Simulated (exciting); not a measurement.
**Electron–core-hole interaction in the Lu L₃ spectrum of LuBrO**

Wanted: the near-edge spectrum and the bound core excitons at the Lu L₃ edge of LuBrO.

Program: exciting sodium. Level of theory: X-ray absorption, core-level Bethe-Salpeter equation, exchange and statically screened direct term, Tamm-Dancoff, all-electron LAPW+lo LDA. Results are calculated unless marked as measured.

## Step 1: The starting structure

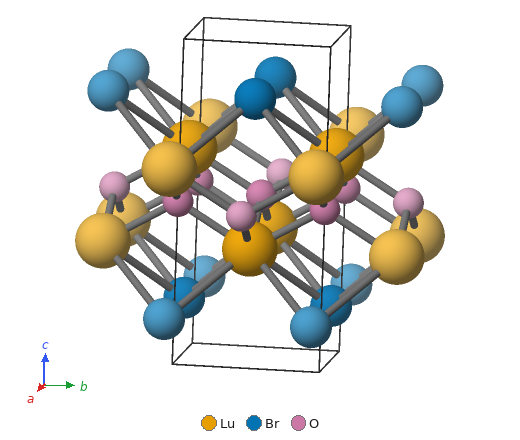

Start, viewed slightly off an axis; lutetium orange, bromine blue, oxygen pink. Some periodic images of atoms are drawn too.

As a file:

```
Lu Br O
1.0
     3.76460    0.00000    0.00000
     0.00000    3.76460    0.00000
     0.00000    0.00000    8.35400
Lu Br O
2 2 2
Direct
  0.50000 0.00000 0.63276
  0.00000 0.50000 0.36724
  0.00000 0.50000 0.82820
  0.50000 0.00000 0.17180
  0.50000 0.50000 0.50000
  0.00000 0.00000 0.50000
```

Differences between curves are given as r.m.s. difference over r.m.s. height.

## Step 2: The self-consistent potential

The species files are the program's own, with muffin-tin radii set in the input.

File input.xml:

```
<input>
  <title>LuBrO</title>
  <structure speciespath="." autormt="false" epslat="1.0e-5">
    <crystal>
      <basevect>7.1140629675 0.0000000000 0.0000000000</basevect>
      <basevect>0.0000000000 7.1140629675 0.0000000000</basevect>
      <basevect>0.0000000000 0.0000000000 15.7867720422</basevect>
    </crystal>
    <species speciesfile="Lu.xml" rmt="2.240">
      <atom coord="0.5000000000 0.0000000000 0.6327600000"/>
      <atom coord="0.0000000000 0.5000000000 0.3672400000"/>
    </species>
    <species speciesfile="Br.xml" rmt="2.300">
      <atom coord="0.0000000000 0.5000000000 0.8282000000"/>
      <atom coord="0.5000000000 0.0000000000 0.1718000000"/>
    </species>
    <species speciesfile="O.xml" rmt="1.765">
      <atom coord="0.5000000000 0.5000000000 0.5000000000"/>
      <atom coord="0.0000000000 0.0000000000 0.5000000000"/>
    </species>
  </structure>
  <groundstate do="fromscratch" xctype="LDA_PW" ngridk="4 4 2" rgkmax="7" gmaxvr="14" nempty="8" swidth="0.001" maxscl="100" epsengy="1e-5"/>
</input>
```

Run with:

```bash
$ OMP_NUM_THREADS=1 mpirun -n 2 exciting
```

Log:

```text
EXCITING SODIUM started
********************************************************************************
* Ground-state run starting from atomic densities                              *
********************************************************************************
+ Starting initialization                                                      +
 Lattice vectors (cartesian) :
      7.1140629675      0.0000000000      0.0000000000
      0.0000000000      7.1140629675      0.0000000000
      0.0000000000      0.0000000000     15.7867720422
 Reciprocal lattice vectors (cartesian) :
      0.8832063106      0.0000000000      0.0000000000
      0.0000000000      0.8832063106      0.0000000000
      0.0000000000      0.0000000000      0.3980031694
 Unit cell volume                           :     798.9668265934
 Brillouin zone volume                      :       0.3104637204
 Species :    1 (Lu)
     parameters loaded from                 :    Lu.xml
     name                                   :    lutetium
     nuclear charge                         :     -71.00000000
     electronic charge                      :      71.00000000
     atomic mass                            :  318945.32950000
     muffin-tin radius                      :       2.24000000
     # of radial points in muffin-tin       :     600
     atomic positions (lattice) :
       1 :   0.00000000  0.00000000  0.00000000
       2 :   0.50000000  0.50000000  0.73448000
 Species :    2 (Br)
     parameters loaded from                 :    Br.xml
     name                                   :    bromine
     nuclear charge                         :     -35.00000000
     electronic charge                      :      35.00000000
     atomic mass                            :  145656.08150000
     muffin-tin radius                      :       2.30000000
     # of radial points in muffin-tin       :     350
     atomic positions (lattice) :
       1 :   0.50000000  0.50000000  0.19544000
       2 :   0.00000000  0.00000000  0.53904000
 Species :    3 (O)
     parameters loaded from                 :    O.xml
     name                                   :    oxygen
     nuclear charge                         :      -8.00000000
     electronic charge                      :       8.00000000
     atomic mass                            :   29165.12203000
     muffin-tin radius                      :       1.76500000
     # of radial points in muffin-tin       :     250
     atomic positions (lattice) :
       1 :   0.00000000  0.50000000  0.86724000
       2 :   0.50000000  0.00000000  0.86724000
 Total number of atoms per unit cell        :       6
 Spin treatment                             :    spin-unpolarised
 Number of Bravais lattice symmetries       :      16
 Number of crystal symmetries               :      16
 k-point grid                               :       4    4    2
 Total number of k-points                   :      12
 k-point set is reduced with crystal symmetries
 R^MT_min * |G+k|_max (rgkmax)              :       7.00000000
 Species with R^MT_min                      :       3 (O)
 Maximum |G+k| for APW functions            :       3.96600567
 Maximum |G| for potential and density      :      14.00000000
 G-vector grid sizes                        :      32    32    72
 Total number of G-vectors                  :   37023
 Maximum angular momentum used for
     APW functions                          :       8
     computing H and O matrix elements      :       8
     potential and density                  :       8
     inner part of muffin-tin               :       2
 Total nuclear charge                       :    -228.00000000
 Total electronic charge                    :     228.00000000
 Total core charge                          :     132.00000000
 Total valence charge                       :      96.00000000
 Number of empty states                     :       8
 Total number of valence states             :      57
 Maximum Hamiltonian size                   :     938
 Maximum number of plane-waves              :     860
 Total number of local-orbitals             :      78
 Exchange-correlation type                  :       3
     Perdew-Wang, Phys. Rev. B 45, 13244 (1992)
 Smearing scheme                            :    Gaussian
 Smearing width                             :       0.00100000
 Using multisecant Broyden potential mixing
+ Ending initialization                                                        +
********************************************************************************
* Groundstate module started                                                   *
********************************************************************************
 Output level for this task is set to normal
+ Self-consistent loop started                                                 +
 Density and potential initialised from atomic data
+ SCF iteration number :    1                                                  +
 Total energy                               :    -34493.51888924
 _______________________________________________________________
 Fermi energy                               :         0.20994770
 Kinetic energy                             :     37970.19077232
 Coulomb energy                             :    -71682.33542643
 Exchange energy                            :      -759.26530862
 Correlation energy                         :       -22.10892652
 DOS at Fermi energy (states/Ha/cell)       :         0.00000000
 Electron charges :
     core                                   :       132.00000000
     core leakage                           :         0.00018164
     valence                                :        96.00000000
     interstitial                           :         9.11333610
     charge in muffin-tin spheres :
                  atom     1    Lu          :        67.91559414
                  atom     2    Lu          :        67.91559414
                  atom     3    Br          :        33.18827067
                  atom     4    Br          :        33.18827067
                  atom     5     O          :         8.33946714
                  atom     6     O          :         8.33946714
     total charge in muffin-tins            :       218.88666390
     total charge                           :       228.00000000
 Estimated fundamental gap                  :         0.15463498
        valence-band maximum at    2      0.2500  0.0000  0.0000
     conduction-band minimum at    1      0.0000  0.0000  0.0000
[... further iterations ...]
| Convergence targets achieved. Performing final SCF iteration                 +
 Total energy                               :    -34501.51928920
 _______________________________________________________________
 Fermi energy                               :         0.21510132
 Kinetic energy                             :     37966.70149232
 Coulomb energy                             :    -71687.14687975
 Exchange energy                            :      -758.98514808
 Correlation energy                         :       -22.08875369
 DOS at Fermi energy (states/Ha/cell)       :         0.00000000
 Electron charges :
     core                                   :       132.00000000
     core leakage                           :         0.00017989
     valence                                :        96.00000000
     interstitial                           :         9.82963860
     charge in muffin-tin spheres :
                  atom     1    Lu          :        68.16118876
                  atom     2    Lu          :        68.16118876
                  atom     3    Br          :        33.21850057
                  atom     4    Br          :        33.21850057
                  atom     5     O          :         7.70549138
                  atom     6     O          :         7.70549138
     total charge in muffin-tins            :       218.17036140
     total charge                           :       228.00000000
 Estimated fundamental gap                  :         0.14326445
        valence-band maximum at    1      0.0000  0.0000  0.0000
     conduction-band minimum at    1      0.0000  0.0000  0.0000
+ Self-consistent loop stopped                                                 +
 STATE.OUT is written
********************************************************************************
* Groundstate module stopped                                                   *
********************************************************************************
 Total time spent (seconds)                 :       210.58
| EXCITING SODIUM stopped                                                      =
```

The job ended after 3.5 min (2 MPI ranks of Arm Neoverse V1, shared host).

The mesh shows a gap of 3.90 eV. Core levels (Dirac, from the valence top):

```tsv
atom	level	energy (eV)
Lu	3s1/2	-2425.7
Lu	3p1/2	-2210.3
Lu	3p3/2	-1972.3
Lu	3d3/2	-1605.7
Lu	3d5/2	-1553.7
Lu	4s1/2	-476.5
Lu	4p1/2	-388.9
Lu	4p3/2	-334.5
Lu	4d3/2	-190.2
Lu	4d5/2	-180.2
```

## Step 3: A richer basis for the empty states

Each species file gets more local orbitals, built from u and its energy derivative at 0.15 Ha and u at 0.9 Ha.

input.xml is that of step 2.

File SPECIES.xml, added lines:

```
<lo l="L">  <!-- L = 0, 1, 2, and 3 from Cs on -->
  <wf matchingOrder="0" trialEnergy="0.1500" searchE="false"/>
  <wf matchingOrder="1" trialEnergy="0.1500" searchE="false"/>
  <wf matchingOrder="0" trialEnergy="0.9000" searchE="false"/>
</lo>
```

Run with:

```bash
$ OMP_NUM_THREADS=1 mpirun -n 2 exciting
```

Log:

```text
EXCITING SODIUM started
********************************************************************************
* Ground-state run starting from atomic densities                              *
********************************************************************************
+ Starting initialization                                                      +
[... lattice and species ...]
 Spin treatment                             :    spin-unpolarised
 Number of Bravais lattice symmetries       :      16
[...]
valence-band maximum at    1      0.0000  0.0000  0.0000
     conduction-band minimum at    1      0.0000  0.0000  0.0000
+ Self-consistent loop stopped                                                 +
 STATE.OUT is written
********************************************************************************
* Groundstate module stopped                                                   *
********************************************************************************
 Total time spent (seconds)                 :       227.86
| EXCITING SODIUM stopped                                                      =
[key lines of the parts left out:]
Total energy                               :    -34501.52173684
Fermi energy                               :         0.21533850
```

Run time: 3.8 min. Hardware: 2 MPI ranks.

Against the first ground state the total energy moves by -11 meV an atom and the gap by 0.00 eV.

(Part 1 of 3 ends here.)

[Banner, clock and machine lines of the logs are left out without a mark of their own.]

[Logs are printed without paths, hosts, clocks, repeated set-up lines and the standing remarks that a program may print on its own settings, such as how far it seeks lower states.]

[Hosts, paths, dates, database ids (printed as entryN), source tags and the programs' standing remarks are cut or masked in the printed files.]
